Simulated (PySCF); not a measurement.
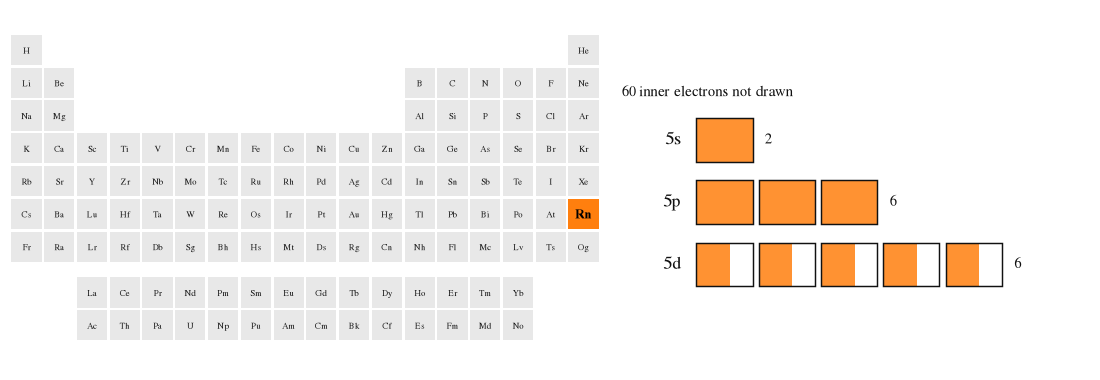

Figure 1. Left, the place of radon in the periodic table; right, the outer shells of the nominal configuration: a box for each of the 2l + 1 orbitals, shaded by the share of the shell that is filled, with the electron count at the right.

## Atomic calculation for Rn¹²⁺

Rn¹²⁺, configuration 1s2 2s2 2p6 3s2 3p6 3d10 4s2 4p6 4d10 4f14 5s2 5p6 5d6, multiplicity 5. Computed at this level: unrestricted HF, def2-TZVP with ECP60, scalar-relativistic core potential (PySCF).

The input:
```python
from pyscf import gto, scf, dft, mp, cc
import basis_set_exchange as bse
txt = bse.get_basis("def2-TZVP", elements=["Rn"], fmt="nwchem", header=False)
cut = txt.index("\nECP")
mol = gto.M(atom="Rn 0 0 0", charge=12, spin=4, symmetry="D2h",
            basis=gto.basis.parse(txt[:cut]),
            ecp={"Rn": gto.basis.parse_ecp(txt[cut:])})
mf = scf.UHF(mol)
mf.irrep_nelec = {'Ag': (3, 1), 'B1g': (1, 1), 'B2g': (1, 0), 'B3g': (1, 0), 'B1u': (1, 1), 'B2u': (1, 1), 'B3u': (1, 1)}
mf.kernel()
```

The script is an equivalent of what the driver set up; the driver started from orbitals of its own, so the log can be shorter than this script's would be, and it computed the properties (radii, ⟨L²⟩, response) afterwards. It held the occupations shell by shell, which the script's counts by irreducible representation don't always enforce.

Hardware: 1 thread of Arm Neoverse V1, 23 GiB of memory available, shared host.

Launched within a batch (the task file carries these settings):
```bash
OMP_NUM_THREADS=1 python <driver script> TASK.json OUT
```

Log (extracts):
```
damping factor = 0
level_shift factor = 0
DIIS = <class 'pyscf.scf.diis.CDIIS'>
diis_start_cycle = 1
diis_space = 10
diis_damp = 0
SCF conv_tol = 1e-09
SCF conv_tol_grad = None
number electrons alpha = 9  beta = 5
cycle= 1 E= -245.398721191184  delta_E= -0.00538  |g|= 0.0251  |ddm|= 0.0623
cycle= 2 E= -245.398813131507  delta_E= -9.19e-05  |g|= 0.00365  |ddm|= 0.00999
cycle= 3 E= -245.398815346213  delta_E= -2.21e-06  |g|= 0.00016  |ddm|= 0.00242
cycle= 4 E= -245.398815354761  delta_E= -8.55e-09  |g|= 1.32e-05  |ddm|= 0.000275
cycle= 5 E= -245.398815354826  delta_E= -6.47e-11  |g|= 8.79e-07  |ddm|= 2.62e-05
converged SCF energy = -245.398815354826  <S^2> = 6.0011388  2S+1 = 5.0004555
```

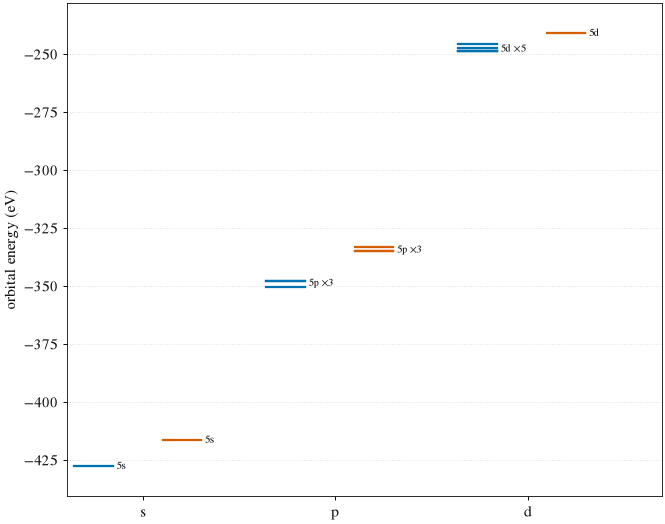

Figure 2. Orbital energies of the mean field, from the top down to −427.8 eV, by angular momentum, α spin at the left of each column and β at the right; ×n counts the orbitals under one label. The highest filled orbital is 5d β at −241.2 eV, the lowest empty one d β at −218.8 eV.

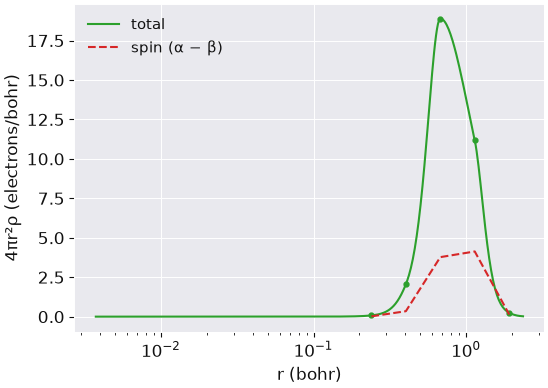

Figure 3. Spherically averaged radial density 4πr²ρ of the mean field (valence electrons alone, under a core potential) and its spin part; markers are the stored points, which are sparse, and the line is a monotone interpolation between them. The largest stored value is 18.9 electrons/bohr at r = 0.68 bohr. Root-mean-square radii of the shells: 5s 0.811, 5p 0.900, 5d 1.04 bohr.

What the run reported:

```tsv
quantity	value
outcome	converged
total energy (valence electrons, under a core potential)	−245.398815 hartree
⟨S²⟩	6.001
⟨L²⟩	6.01
SCF iterations	5
```

What is odd here:

This input holds a deliberate oddity: basis of the neutral atom used for a highly charged ion. The program ran to the end. Its numbers are those of this setting; this run alone doesn't show how far the oddity moves them.

Cost: the PySCF run behind this needed 0.21 s on one thread of Arm Neoverse V1. The machine was shared with other jobs, which can slow a run. Work shared with other runs, such as the integrals, isn't counted.
